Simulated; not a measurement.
**CsS2I (element-swapped structure): how the settings move a relaxation**

Aim: see which settings change the result for CsS2I (element-swapped structure), by how much, and at what cost.

Computed with an electronic-structure code (reference: DFT PBE, plane waves, PAW, scalar-relativistic, no spin polarisation, unless a step's input says otherwise).

## 1. The starting structure

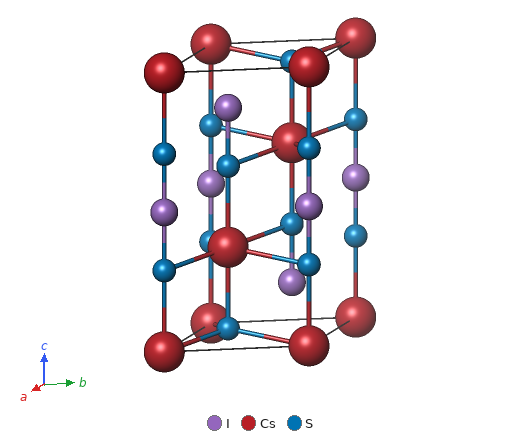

Start, viewed slightly off an axis; iodine purple, caesium red, sulfur blue. Atoms on the faces are drawn again on the opposite ones. The cell drawn here is the conventional one.

Structure file:

```
CELL_PARAMETERS angstrom
5.31345 0.00000 0.00000
1.75880 5.01392 0.00000
1.75880 1.24691 4.85640
ATOMIC_POSITIONS crystal
I 0.50000 0.50000 0.50000
Cs 0.00000 0.00000 0.00000
S 0.29130 0.29130 0.29130
S 0.70870 0.70870 0.70870
```

## 2. Baseline

Contents of input.yaml:

```yaml
crystal:
  lattice:
    - [5.313453, 0.0, 0.0]
    - [1.758803, 5.013922, 0.0]
    - [1.758803, 1.246908, 4.856403]
  atoms:
    - { symbol: I, position: [0.5, 0.5, 0.5] }
    - { symbol: Cs, position: [0.0, 0.0, 0.0] }
    - { symbol: S, position: [0.2913, 0.2913, 0.2913] }
    - { symbol: S, position: [0.7087, 0.7087, 0.7087] }
  symmetry: { tolerance: 0.0003 }
kpoints:
  mp_grid: { grid: [4, 4, 4], shift: [0, 0, 0] }
magnetization:
  spin_polarized: false
scf:
  occupations: { method: gaussian, width: 0.0694 }
hamiltonian:
  pseudopotentials: { kind: paw }
  xc: pbe
basis:
  ecutwfc: 420
output:
  forces: true
  stress: true
  eigenvalues: true
relax:
  max_steps: 40
  cell: {}
```

Launch:

```
$ dft run input.yaml --threads 1 --pin off --max-ram 2560MiB --backend cpu --events-out ev --progress --plain --runs-dir out
```

What it wrote, cut to the lines that bear on the results:

```text
Warning: crystal.lattice misses the space group found at crystal.symmetry.tolerance 3.0e-4 in a digit that the deck types, which is why this is a warning: making the lattice exact moves one of its numbers by a whole unit of that number's last typed decimal, or more. The operation that it [...]
Warning: RAYON_NUM_THREADS=1 ignored (pool sized by the plan → 1); use --threads N
[...]
Pseudopotentials: kind: paw
Pseudopotential: I, paw, valence charge 17, recommended cutoff 420 eV (normal), I.paw
Pseudopotential: Cs, paw, valence charge 9, recommended cutoff 420 eV (normal), Cs.paw
Pseudopotential: S, paw, valence charge 6, recommended cutoff 420 eV (normal), S.paw
Functional definition: PBE
[...]
Crystal: 4 atoms, lattice volume = 129.381 Å³
Basis set: ecut = 420 eV, 2497 PW (Γ), exchange–correlation on 72×72×72 points (8 copies of the dense FFT grid, shifted against one another)
Bands: 23, of which v1, the nominal top of the filled ones, is band 19 counted from 1 (18 counted from 0)
Symmetry: 12 space group operations
Space group: R-3m (ITA 166), of the structure as read, at distance tolerance 1.5e-3 Å
k-points: 13 of 64
[...]
SCF iter   1: F=—  HF=-14987.815060 eV  |F-HF|=—  |Δ(HF+E_count)|=         —  Δρ=6.72e-3  dr2=1.59e-1  ethr=1.77e-3  ⟨swp⟩=7.3  Hψ=1665  notcnv=0
[...]
relax step   1: F+E_penalty+E_count = -14987.77969858 eV  Δ(F+E_penalty+E_count) = +0.000e0 eV  max|allowed force component| = 3.069e-1 eV/Å  Δτ_max = 0.0000 Å  P = +1.980 GPa  Ω = 129.381 Å³  (7 SCF iters, dr2 threshold 1.00e-7 eV, accepted)
[...]
relax step   6: F+E_penalty+E_count = -14987.89367512 eV  Δ(F+E_penalty+E_count) = -8.517e-4 eV  max|allowed force component| = 4.145e-3 eV/Å  Δτ_max = 0.0000 Å  P = +0.009 GPa  Ω = 146.419 Å³  stress off target by 1.30e-2 GPa  SCF on the basis re-selected at this cell (its energy is not [...]
SCF converged after 8 iterations
Free energy (F): -14987.893675 eV
[...]
E sigma→0 (E₀):  -14987.884662 eV
Entropy (-TS):   -0.018025 eV (-4.506 meV/atom)
Fermi energy:    3.756671 eV
[...]
--- Forces (eV/Å), atoms counted from 1 ---
  atom   1  I      0.00000000     0.00000000    -0.00000000
  atom   2  Cs    -0.00000000     0.00000000     0.00000000
  atom   3  S     -0.00414502    -0.00293863    -0.00227944
  atom   4  S      0.00414502     0.00293863     0.00227944
[...]
--- Stress (GPa, compression-positive) ---
        0.006894      -0.004331      -0.003360
       -0.004331       0.009933      -0.002382
       -0.003360      -0.002382       0.011156
  P = ⅓ Tr σ = 0.0093 GPa (0.093 kbar)
--- Band table (eV; the first three rows and the last of 13) ---
[... band rows left out ...]
[...]
--- Relaxed structure (5 steps of the walk, 5 accepted, 1 SCFs on fresh bases) ---
  F+E_penalty+E_count = -14987.89367512 eV   max|allowed force component| = 4.145e-3 eV/Å   (the final SCF, on the basis selected at the relaxed cell)
  cell:  # Å, volume = 146.4192 Å³
    - [5.455483949585657, -0.15070187074935223, -0.11689644527817468]
    - [1.6636100826016627, 5.1978282535539, -0.11689267118025275]
    - [1.663610082601462, 1.1794231947731026, 5.063599843752536]
  atoms:
    - { symbol: I, position: [0.49999999999999994, 0.4999999999999998, 0.5] }
    - { symbol: Cs, position: [-7.036422124753137e-19, 1.293042757112499e-19, -3.4604113734237894e-19] }
    - { symbol: S, position: [0.28761642414454086, 0.28761642414454075, 0.28761642414454075] }
    - { symbol: S, position: [0.7123835758554591, 0.7123835758554594, 0.7123835758554591] }
```

It took 17 s on 1 thread of an x86-64 CPU, shared host; peak memory 0.51 GiB.

## 3. Variant: mp_grid.grid [3, 3, 3]

input.yaml: that of step 2 with these lines changed.

```diff
@@ -12,3 +12,3 @@
 kpoints:
-  mp_grid: { grid: [4, 4, 4], shift: [0, 0, 0] }
+  mp_grid: { grid: [3, 3, 3], shift: [0, 0, 0] }
 magnetization:
```

Launch:

```
$ dft run input.yaml --threads 1 --pin off --max-ram 2560MiB --backend cpu --events-out ev --progress --plain --runs-dir out
```

What it wrote, cut to the lines that bear on the results:

```text
Warning: crystal.lattice misses the space group found at crystal.symmetry.tolerance 3.0e-4 in a digit that the deck types, which is why this is a warning: making the lattice exact moves one of its numbers by a whole unit of that number's last typed decimal, or more. The operation that it [...]
Warning: RAYON_NUM_THREADS=1 ignored (pool sized by the plan → 1); use --threads N
[...]
[... 5 set-up lines as earlier in the session ...]
[...]
Crystal: 4 atoms, lattice volume = 129.381 Å³
Basis set: ecut = 420 eV, 2497 PW (Γ), exchange–correlation on 72×72×72 points (8 copies of the dense FFT grid, shifted against one another)
Bands: 23, of which v1, the nominal top of the filled ones, is band 19 counted from 1 (18 counted from 0)
[... 1 set-up line as earlier in the session ...]
[...]
  atom   3  S      0.00599457     0.00424989     0.00329655
  atom   4  S     -0.00599457    -0.00424989    -0.00329655
[...]
--- Stress (GPa, compression-positive) ---
       -0.016843      -0.023145      -0.017953
       -0.023145      -0.000605      -0.012728
       -0.017953      -0.012728       0.005931
  P = ⅓ Tr σ = -0.0038 GPa (-0.038 kbar)
--- Band table (eV; the first three rows and the last of 6) ---
[... band rows left out ...]
[...]
--- Relaxed structure (6 steps of the walk, 6 accepted, 1 SCFs on fresh bases) ---
  F+E_penalty+E_count = -14987.83618686 eV   max|allowed force component| = 5.995e-3 eV/Å   (the final SCF, on the basis selected at the relaxed cell)
  cell:  # Å, volume = 149.6547 Å³
    - [5.494674449516747, -0.15314834343526698, -0.11879412550624248]
    - [1.6742739472405634, 5.235619292335275, -0.11879032301541538]
    - [1.6742739472403614, 1.1869833821102276, 5.100675540132921]
  atoms:
    - { symbol: I, position: [0.5, 0.4999999999999999, 0.5000000000000001] }
    - { symbol: Cs, position: [-1.4463733574079945e-19, -2.2208238194533483e-20, 8.930085112840056e-20] }
    - { symbol: S, position: [0.2891403538285661, 0.2891403538285661, 0.28914035382856623] }
    - { symbol: S, position: [0.7108596461714336, 0.7108596461714338, 0.710859646171434] }
```

Wall time 12 s (1 thread of an x86-64 CPU, shared host); peak memory 0.47 GiB.

Changing the k-point mesh moves the energy by +14.4 meV/atom, and the final volume goes from 146.42 to 149.65 Å³. The energy is not variational in the mesh, so the sign tells nothing. These settings are too coarse to quote as the system's properties.

## 4. Variant: spin_polarized true, n_extra_bands 8, accuracy high

input.yaml: that of step 2 with these lines changed.

```diff
@@ -14,5 +14,6 @@
 magnetization:
-  spin_polarized: false
+  spin_polarized: true
 scf:
   occupations: { method: gaussian, width: 0.0694 }
+  n_extra_bands: 8
 hamiltonian:
@@ -26,2 +27,6 @@
   eigenvalues: true
+  write_density: true
+  write_potential: true
+  elf: true
+  volumetric_format: npy
 relax:
@@ -29 +34,2 @@
   cell: {}
+accuracy: high
```

Launch:

```
$ dft run input.yaml --threads 1 --pin off --max-ram 2560MiB --backend cpu --events-out ev --progress --plain --runs-dir out
```

What it wrote:

```text
Warning: crystal.lattice misses the space group found at crystal.symmetry.tolerance 3.0e-4 in a digit that the deck types, which is why this is a warning: making the lattice exact moves one of its numbers by a whole unit of that number's last typed decimal, or more. The operation that it misses by the most changes a squared length by the fraction 2.88e-6. The run uses the lattice that is a stretch of the typed one, with no rotation, onto the one that keeps every operation to a double's rounding (on a very oblique basis the stretch itself rounds by more); the deck's lattice vector that moved farthest moved by 3.18e-6 Å. To run the lattice as typed, set crystal.symmetry.tolerance under 6.50e-7, the least fraction by which an operation that the lattice misses changes a squared length (the same key also sets how far an atom may lie from its image, so lowering it can lose operations that the atoms keep only within it), or set crystal.symmetry.detect: false (a key that needs symmetry detection or time reversal refuses this as the deck is read). crystal.lattice made exact, in Å and degrees: [[5.313454690681385, -1.5780132698363658e-6, -1.2240333179835796e-6], [1.7588020705742653, 5.013922219826144, 2.313955427759295e-6], [1.7588020705740774, 1.2469102959278962, 4.856401006957863]]. Pasted over the deck's crystal.lattice, beside positions in fractional coordinates, it runs the same cell (given as lengths and angles, that cell in the form's own orientation, a rigid turn of the misfit's size from the one run here, for which a checkpoint.post_process_only pass over this run's state can be refused: where this run relaxes nothing, give such a pass this deck's own crystal.lattice, as typed; behind a relaxation, as crystal.lattice, the state's own cell, identity.cell in its checkpoint.json), and a matrix so pasted ends this notice, except on a very skew basis of the lattice, where the rounding of the pasted numbers themselves can read as a misfit: the cell is then moved again, and that move is told again. The lattice as run is in this notice's lattice.as_run_ang field (Run.prep()["deck_notices"] in Python, the deck_notice line of an events file, deck_notices of dft run --dry-run=json, or deck_notices in record.json in the deck's checkpoint.write directory).
Warning: RAYON_NUM_THREADS=1 ignored (pool sized by the plan → 1); use --threads N
scf.n_extra_bands = 8 over 19 filled bands (N_el = 38.0): the run solves 27 bands
Engine: dft, x86_64-unknown-linux-gnu
[... 5 set-up lines as earlier in the session ...]
  parameter kappa = 0.804
  parameter beta = 0.06672455060314922
  exchange = pbe_x(kappa = kappa, mu = beta*pi^2/3)
  correlation = pbe_c(beta = beta)
Crystal: 4 atoms, lattice volume = 129.381 Å³
Basis set: ecut = 420 eV, 2497 PW (Γ), exchange–correlation on 90×90×90 points (8 copies of the dense FFT grid, shifted against one another)
Bands: 27, of which v1, the nominal top of the filled ones, is band 19 counted from 1 (18 counted from 0)
[... 2 set-up lines as earlier in the session ...]
k-points: 13 of 64
Non-local potential: I, projectors of the file, l = 0: 2, l = 1: 2, l = 2: 2, l = 3: 2
Non-local potential: Cs, projectors of the file, l = 0: 3, l = 1: 2, l = 2: 2, l = 3: 2
Non-local potential: S, projectors of the file, l = 0: 2, l = 1: 2, l = 2: 2
PAW form: soft (Blöchl's): semilocal exchange-correlation on the pseudo side does not see the compensation charge
PAW one-centre angular grid: I, 590 points (default); XC on 64 Gauss nodes
PAW one-centre angular grid: Cs, 194 points (default); XC on 64 Gauss nodes
PAW one-centre angular grid: S, 110 points (default); XC on 64 Gauss nodes
Initial density: superposition of atomic densities (chi_scale 0.1, normalization cell, long waves kept (reshape's long-wave potential 0.00 eV rms))
Initial wavefunctions: pseudopotential atomic-orbital guess
Functional: x = pbe(κ = 0.804, μ = 0.2195149727645171), c = pbe(β = 0.06672455060314922)
SCF iter   1: F=—  HF=-14991.696325 eV  |F-HF|=—  |Δ(HF+E_count)|=         —  Δρ=2.66e-2 (↑2.66e-2 ↓2.66e-2)  dr2=1.32e1  dr2_m=0.00e0  M=0.000 μB ∫|m|=0.000 μB  β_m=0.30  ethr=3.10e-3  ⟨swp⟩=6.8  Hψ=1813  notcnv=0  defer=4
preconditioner: auto → Resta (q_TF=auto, 2.224 Å⁻¹)  ε∞=3.4  [insulator: Δε(μ)=0.082 eV  Ē_g=10.698 eV  σ=0.069 eV  W_gap=0.54  n_scr=20 (ndim 8)  ℏωp=16.6 eV  f_vac=0.000  D(μ)=4.79/eV (n_scr^D=38)  ε∞_Penn≈3.4]
spin=Collinear: Resta preconditioning applied to the charge; magnetization (m = ρ↑ − ρ↓) channel mixes plain (no charge-response kernel on spin).
SCF iter   2: F=—  HF=-14988.928910 eV  |F-HF|=—  |Δ(HF+E_count)|=    2.77e0  Δρ=1.33e-2 (↑1.33e-2 ↓1.33e-2)  dr2=3.42e0  dr2_m=0.00e0  M=0.000 μB ∫|m|=0.000 μB  β_m=0.44  ethr=3.10e-3  ⟨swp⟩=3.1  Hψ=765  notcnv=0  defer=31
SCF iter   3: F=—  HF=-14987.537721 eV  |F-HF|=—  |Δ(HF+E_count)|=    1.39e0  Δρ=1.85e-2 (↑1.41e-2 ↓1.85e-2)  dr2=3.66e-1  dr2_m=2.82e-1  M=2.000 μB ∫|m|=2.002 μB  ethr=3.10e-3  ⟨swp⟩=3.9  Hψ=680  notcnv=0  defer=31
Mixer restart at iter 3: flushing history
SCF iter   4: F=—  HF=-14987.908885 eV  |F-HF|=—  |Δ(HF+E_count)|=         —  Δρ=6.91e-3 (↑5.27e-3 ↓6.91e-3)  dr2=3.82e-1  dr2_m=3.33e-3  M=1.881 μB ∫|m|=1.889 μB  β_m=0.44  ethr=9.64e-4  ⟨swp⟩=5.1  Hψ=1842  notcnv=0  defer=49
SCF iter   5: F=—  HF=-14987.817201 eV  |F-HF|=—  |Δ(HF+E_count)|=   9.17e-2  Δρ=3.01e-3 (↑3.01e-3 ↓2.90e-3)  dr2=8.22e-2  dr2_m=1.57e-3  M=1.742 μB ∫|m|=1.754 μB  β_m=0.56  ethr=9.64e-4  ⟨swp⟩=2.5  Hψ=1019  notcnv=0  defer=58
SCF iter   6: F=—  HF=-14987.795034 eV  |F-HF|=—  |Δ(HF+E_count)|=   2.22e-2  Δρ=1.32e-3 (↑1.32e-3 ↓1.31e-3)  dr2=1.58e-2  dr2_m=3.32e-4  M=1.697 μB ∫|m|=1.712 μB  β_m=0.75  ethr=2.16e-4  ⟨swp⟩=3.0  Hψ=1086  notcnv=0  defer=60
SCF iter   7: F=—  HF=-14987.792511 eV  |F-HF|=—  |Δ(HF+E_count)|=   2.52e-3  Δρ=3.25e-4 (↑3.04e-4 ↓3.25e-4)  dr2=5.19e-4  dr2_m=1.38e-5  M=1.665 μB ∫|m|=1.680 μB  β_m=0.88  ethr=4.15e-5  ⟨swp⟩=2.1  Hψ=1245  notcnv=0  defer=59
SCF iter   8: F=—  HF=-14987.792783 eV  |F-HF|=—  |Δ(HF+E_count)|=   2.72e-4  Δρ=5.55e-5 (↑5.11e-5 ↓5.55e-5)  dr2=1.33e-5  dr2_m=1.26e-6  M=1.660 μB ∫|m|=1.675 μB  β_m=0.92  ethr=1.37e-6  ⟨swp⟩=2.0  Hψ=989  notcnv=0  defer=59
SCF iter   9: F=—  HF=-14987.792797 eV  |F-HF|=—  |Δ(HF+E_count)|=   1.36e-5  Δρ=2.07e-5 (↑1.96e-5 ↓2.07e-5)  dr2=1.14e-6  dr2_m=3.23e-7  M=1.659 μB ∫|m|=1.674 μB  β_m=0.96  ethr=3.49e-8  ⟨swp⟩=2.0  Hψ=991  notcnv=0  defer=59
SCF iter  10: F=—  HF=-14987.792798 eV  |F-HF|=—  |Δ(HF+E_count)|=   1.60e-6  Δρ=9.72e-6 (↑7.60e-6 ↓9.72e-6)  dr2=1.16e-7  dr2_m=7.77e-8  M=1.658 μB ∫|m|=1.673 μB  β_m=0.98  ethr=3.01e-9  ⟨swp⟩=2.0  Hψ=991  notcnv=0  defer=59
SCF iter  11: F=—  HF=-14987.792799 eV  |F-HF|=—  |Δ(HF+E_count)|=   1.90e-7  Δρ=5.53e-6 (↑4.81e-6 ↓5.53e-6)  dr2=5.52e-8  dr2_m=2.74e-8  M=1.657 μB ∫|m|=1.672 μB  β_m=0.99  ethr=2.63e-10  ⟨swp⟩=17.8  Hψ=5842  notcnv=0
SCF iter  12: F=—  HF=-14987.792799 eV  |F-HF|=—  |Δ(HF+E_count)|=   4.76e-8  Δρ=1.92e-6 (↑1.58e-6 ↓1.92e-6)  dr2=8.69e-9  dr2_m=2.81e-9  M=1.656 μB ∫|m|=1.671 μB  β_m=0.99  ethr=1.45e-10  ⟨swp⟩=8.7  Hψ=3741  notcnv=0
SCF iter  13: F=-14987.792799 eV  HF=-14987.792799 eV  |F-HF|=9.75e-10  |Δ(HF+E_count)|=   7.34e-9  Δρ=4.61e-7 (↑2.68e-7 ↓4.61e-7)  dr2=1.41e-9  dr2_m=3.55e-11  M=1.656 μB ∫|m|=1.671 μB  ethr=2.29e-11  ⟨swp⟩=8.4  Hψ=3713  notcnv=0
SCF 1 converged in 13 iterations: F = -14987.792799 eV  dr2 = 1.41e-9
relax step   1: F+E_penalty+E_count = -14987.79279867 eV  Δ(F+E_penalty+E_count) = +0.000e0 eV  max|allowed force component| = 2.965e-1 eV/Å  Δτ_max = 0.0000 Å  P = +2.944 GPa  Ω = 129.381 Å³  (13 SCF iters, dr2 threshold 1.00e-7 eV, accepted)
[... from here on, the SCF cycles and remarks between the steps are left out ...]
relax step   2: F+E_penalty+E_count = -14987.92104352 eV  Δ(F+E_penalty+E_count) = -1.282e-1 eV  max|allowed force component| = 1.126e-1 eV/Å  Δτ_max = 0.0045 Å  P = +0.896 GPa  Ω = 140.356 Å³  energy of the carried Pulay correction = -4.629e-4 eV  (10 SCF iters, dr2 threshold 4.00e-7 eV, accepted)
relax step   3: F+E_penalty+E_count = -14987.98702639 eV  Δ(F+E_penalty+E_count) = -6.598e-2 eV  max|allowed force component| = 6.040e-2 eV/Å  Δτ_max = 0.1205 Å  P = +0.125 GPa  Ω = 154.019 Å³  energy of the carried Pulay correction = -9.894e-4 eV  (8 SCF iters, dr2 threshold 4.00e-7 eV, accepted)
relax step   4: F+E_penalty+E_count = -14987.99171248 eV  Δ(F+E_penalty+E_count) = -4.686e-3 eV  max|allowed force component| = 4.403e-2 eV/Å  Δτ_max = 0.0306 Å  P = +0.139 GPa  Ω = 158.512 Å³  energy of the carried Pulay correction = -1.152e-3 eV  (7 SCF iters, dr2 threshold 2.28e-7 eV, accepted)
relax step   5: F+E_penalty+E_count = -14987.99192953 eV  Δ(F+E_penalty+E_count) = -2.170e-4 eV  max|allowed force component| = 2.688e-2 eV/Å  Δτ_max = 0.0072 Å  P = -0.099 GPa  Ω = 160.226 Å³  energy of the carried Pulay correction = -1.212e-3 eV  (6 SCF iters, dr2 threshold 2.41e-7 eV, accepted)
relax step   6: F+E_penalty+E_count = -14987.99221611 eV  Δ(F+E_penalty+E_count) = -2.866e-4 eV  max|allowed force component| = 3.399e-5 eV/Å  Δτ_max = 0.0019 Å  P = -0.006 GPa  Ω = 159.493 Å³  energy of the carried Pulay correction = -1.187e-3 eV  (6 SCF iters, dr2 threshold 1.11e-7 eV, accepted)
relax step   7: F+E_penalty+E_count = -14987.99426095 eV  Δ(F+E_penalty+E_count) = -2.045e-3 eV  max|allowed force component| = 1.712e-4 eV/Å  Δτ_max = 0.0000 Å  P = +0.018 GPa  Ω = 159.493 Å³  stress off target by 1.85e-2 GPa  SCF on the basis re-selected at this cell (its energy is not comparable with the rows above)  (10 SCF iters)
basis re-selected at this cell: Δ(F+E_penalty+E_count) = -2.045e-3 eV, ΔP = +0.024 GPa vs the last step (what re-selecting the basis moved, of the pressure what is left beyond the Pulay correction that the steps carried, after the strain that the cell walked since its last selection, with what the two solves' SCF thresholds leave and, on support functions, any second-order correction that the steps lacked; it is no measure of the basis error at this ecutwfc). This SCF's stress stands 1.85e-2 GPa from its target on what of the cell is left free (relax.cell.stress_tol is 5.00e-2 GPa) and its largest allowed force component is 1.71e-4 eV/Å (relax.f_tol is 1.00e-2 eV/Å): within both
SCF converged after 10 iterations
Magnetization: 2.0000 μB (20.0000 up, 18.0000 down)
Absolute magnetization: 2.0410 μB (∫|ρ↑−ρ↓|, with the PAW one-centre terms)
Spin contamination: 0.0047 ħ² per cell (⟨S²⟩ above its minimum at these occupations)
Per-site moments (μB) at R_I (Å): [(0.1873032755878127, 1.0401723564932337), (0.011165277303194112, 1.5685654084795264), (0.5359511539744162, 1.0401723564932337), (0.5359511539744168, 1.0401723564932348)]
Free energy (F): -14987.994261 eV
Harris-Foulkes:  -14987.994261 eV  (|F-HF|=1.82e-12)
Internal energy: -14987.991757 eV  (E = F + TS)
E sigma→0 (E₀):  -14987.993009 eV
Entropy (-TS):   -0.002504 eV (-0.626 meV/atom)
Fermi energy:    3.314349 eV
--- Per-component energies (eV) ---
  E_band       = -511.442450
  E_kinetic    = 540.883995
  E_local      = -3048.189865  (includes V_loc(G=0)·N_el)
  E_nonlocal   = -5.244385
  E_hartree    = 1434.892271
  E_xc         = -494.406176
  E_vxc        = -426.643505  (∫ρ·V_xc dr)
  E_paw        = -11080.498694  (= ΣΔE_a)
  E_vpaw       = -442.033230  (= ΣTr[D̂ρ^β])
  E_aug_tail   = -0.000007  (compensation charges beyond the density's cutoff)
  E_ewald      = -2335.428897
  E_smearing   = -0.002504  (= −TS)
  E_closure    = 0.000000  (closes the sum)
  Σ components = -14987.994261   (vs F -14987.994261, Δ=0.00e0)
--- Forces (eV/Å), atoms counted from 1 ---
  atom   1  I     -0.00000000     0.00000000     0.00000000
  atom   2  Cs     0.00000000    -0.00000000     0.00000000
  atom   3  S      0.00017116     0.00012135     0.00009413
  atom   4  S     -0.00017116    -0.00012135    -0.00009413
  max |Σ_I F_I| component: 2.33e-18 eV/Å
--- Stress (GPa, compression-positive) ---
        0.018454       0.000015       0.000012
        0.000015       0.018443       0.000008
        0.000012       0.000008       0.018439
  P = ⅓ Tr σ = 0.0184 GPa (0.184 kbar)
--- Band table (eV; the first three rows and the last of 26) ---
  k-point 0 ↑: bands = ["-42.2464", "-42.1723", "-42.1723", "-41.9542", "-41.9542", "-17.4457", "-10.5068", "-8.2721", "-7.0656", "-4.2791", "-4.2791", "-4.2639", "-1.1180", "0.7374", "0.7374", "1.2405", "1.2405", "2.1684", "2.7887", "2.7887", "6.7945", "7.4767", "7.9640", "7.9640", "9.7702", "10.7157", "10.7157"]
[... 3 lines left out ...]
--- Relaxed structure (6 steps of the walk, 6 accepted, 1 SCFs on fresh bases) ---
  F+E_penalty+E_count = -14987.99426095 eV   max|allowed force component| = 1.712e-4 eV/Å   (the final SCF, on the basis selected at the relaxed cell)
  cell:  # Å, volume = 159.4935 Å³
    - [5.718427560487854, 0.03731035507188111, 0.02894090072222506]
    - [1.9280604891724067, 5.383715107512275, 0.02894467332041506]
    - [1.9280604891722064, 1.3669068622198588, 5.207378590326092]
  atoms:
    - { symbol: I, position: [0.5000000000000001, 0.4999999999999999, 0.49999999999999983] }
    - { symbol: Cs, position: [1.8482399124153367e-19, 1.5604182483857017e-19, -7.14407043781181e-19] }
    - { symbol: S, position: [0.30397096867844897, 0.30397096867844886, 0.30397096867844886] }
    - { symbol: S, position: [0.6960290313215514, 0.6960290313215511, 0.696029031321551] }
```

Wall time 54 s (1 thread of an x86-64 CPU, shared host); peak memory 0.58 GiB.

Changing the spin polarisation, band count and accuracy level moves the energy by -25.1 meV/atom, and the absolute moment goes from 0.00 to 2.04 μB and the final volume goes from 146.42 to 159.49 Å³.

(Continued in part 2 of 2.)
